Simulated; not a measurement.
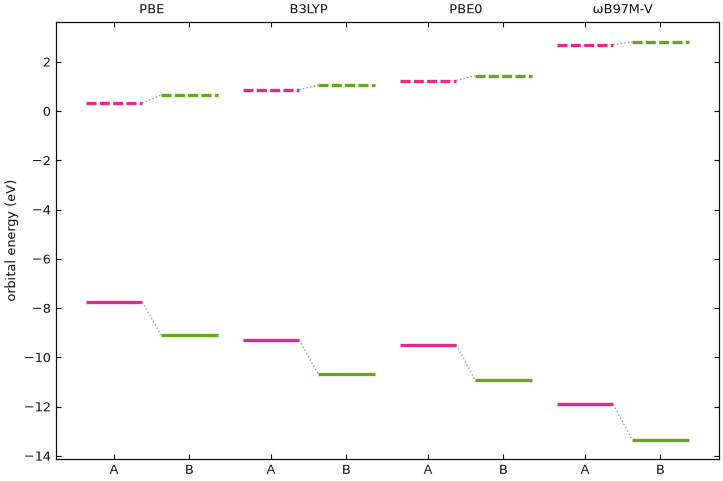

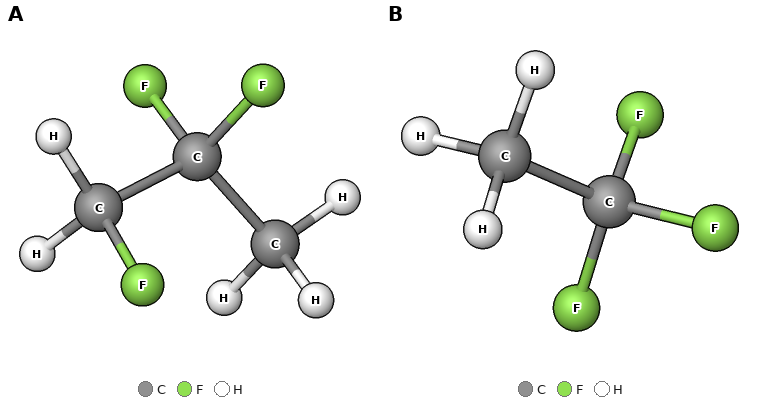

One change: A, C₃H₅F₃ (SMILES CC(F)(F)CF), becomes B, C₂H₃F₃ (SMILES CC(F)(F)F). CH₂F (bound through C) on C is replaced by F. HOMO (solid) and LUMO (dashed) computed in def2-TZVPP at PBE0-D4/def2-TZVP geometries, both minima by their frequencies, gas phase. Empty levels above zero depend strongly on the basis.

**What does the change do to HOMO and LUMO?**

PBE: the HOMO falls by 1.34 eV, the LUMO rises by 0.33 eV, and the separation goes from 8.08 to 9.75 eV. B3LYP: the HOMO falls by 1.39 eV, the LUMO rises by 0.17 eV, and the separation goes from 10.17 to 11.73 eV. PBE0: the HOMO falls by 1.41 eV, the LUMO rises by 0.20 eV, and the separation goes from 10.74 to 12.35 eV. ωB97M-V: the HOMO falls by 1.43 eV, the LUMO rises by 0.11 eV, and the separation goes from 14.61 to 16.15 eV.

**Do the functionals agree on the effect?**

They agree on the direction for both levels; the HOMO shift lies between −1.43 and −1.34 eV and the LUMO shift between 0.11 and 0.33 eV, while the separations themselves differ by up to 6.5 eV between functionals.

Note: one conformer of each flexible molecule.
